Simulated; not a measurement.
**C4H (charge +1): density, localisation and related maps**

Input file:

```
crystal:
  periodic: [false, false, false]
  atoms:
    - {symbol: C, position_ang: [0.751283, 1.220134, 0.874186]}
    - {symbol: C, position_ang: [0.745965, -0.197787, 0.431680]}
    - {symbol: C, position_ang: [-0.375865, 0.800354, 0.002722]}
    - {symbol: C, position_ang: [-0.316990, -0.515784, -0.371172]}
    - {symbol: H, position_ang: [-0.804394, -1.306916, -0.937406]}
basis:
  gaussian: {orbitals: def2-TZVP, initial_orbitals: start.molden}
total_charge: 1
hamiltonian: {xc: pbe0, dispersion: d4}
scf: {omitted_lower_state_checks: [starts]}
output: {orbitals: {seedname: orbitals}}
```

Launched as:

```sh
dft run in.yaml --threads 4 --pin off --events-out ev --progress --plain --max-ram 3916MiB
```

Geometry: PBE0-D4/def2-TZVP.

Computed with an electronic-structure code, RKS PBE0-D4/def2-TZVP.

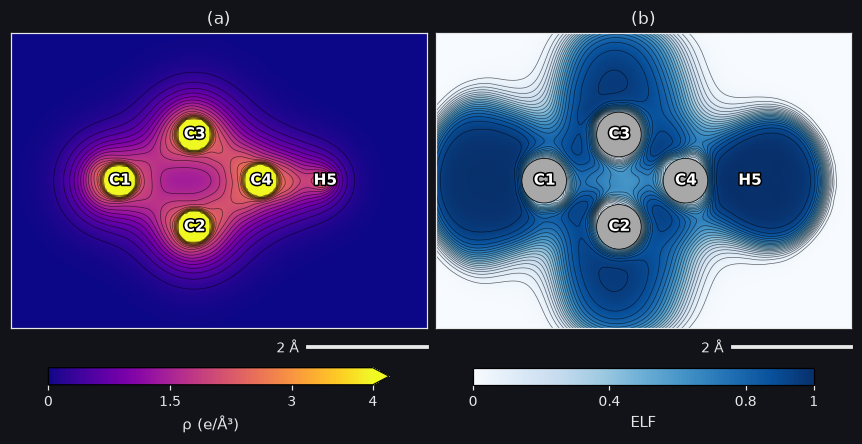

Figure 1. (a) total electron density; (b) electron localisation function on the molecular plane. Grey discs cover the atomic cores in the ELF map.

What does the map show?

- Atoms in the plane: C and H.
- C–C (1.37 Å): ρ is about 2.2 e/Å³ halfway; the ELF peaks at about 0.90 between the atoms; a covalent bond.
- C–H (1.09 Å): the density is about 2.2 e/Å³ at the midpoint; the ELF climbs to about 1 towards the hydrogen, as it does in any bond to H; an ordinary covalent bond to hydrogen.
- C–C (1.49 Å): the density is about 1.7 e/Å³ at the midpoint; the ELF peaks at about 0.90 between the atoms (localised, covalent bonding).
- C–C (1.56 Å): the density is about 1.4 e/Å³ at the midpoint; the ELF peaks at about 0.65 between the atoms.
- The ELF also peaks beside C1, away from the bonds: lone-pair regions.

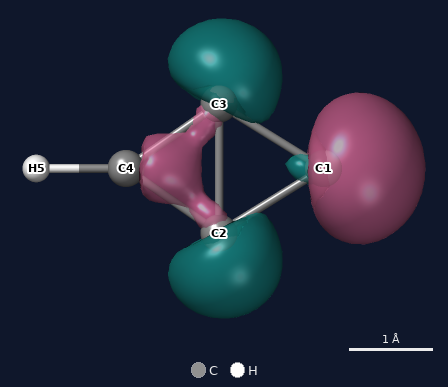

Figure 2. One frontier orbital at ±0.2 Å⁻³ᐟ² (teal and pink are the two phases), seen across its widest extent.

Which orbital is it: HOMO or LUMO?

The HOMO, at −15.33 eV. Its weight (Hirshfeld) is mainly on C1 (about 50 %), C2 (about 20 %) and C3 (about 20 %); it is symmetric in the molecular plane (an in-plane orbital: σ, lone-pair or in-plane π type).

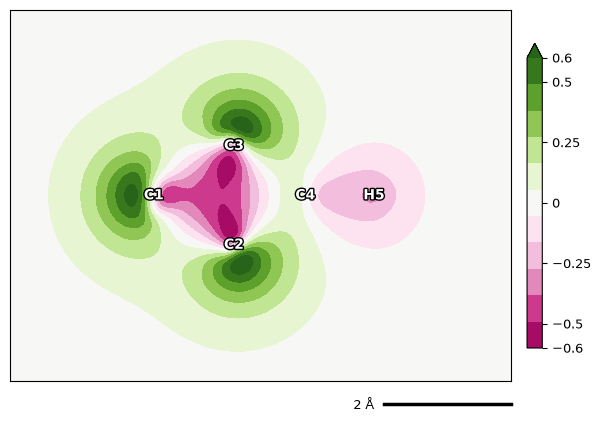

Figure 3. The HOMO−1 on the molecular plane (values in Å⁻³ᐟ²; the overall sign is arbitrary).

What is the character of this orbital?

By Hirshfeld shares it lies mainly on C1 (about 35 %), C2 (about 30 %), C3 (about 30 %) and C4 (about 5 %); it is symmetric in the molecular plane (an in-plane orbital: σ, lone-pair or in-plane π type). Its energy is −16.85 eV.

Run time: the PBE0-D4/def2-TZVP single point behind this (5 atoms in its input) took 1 s on 4 threads of Arm Neoverse V1. The host was shared with other jobs. The program was a development build.
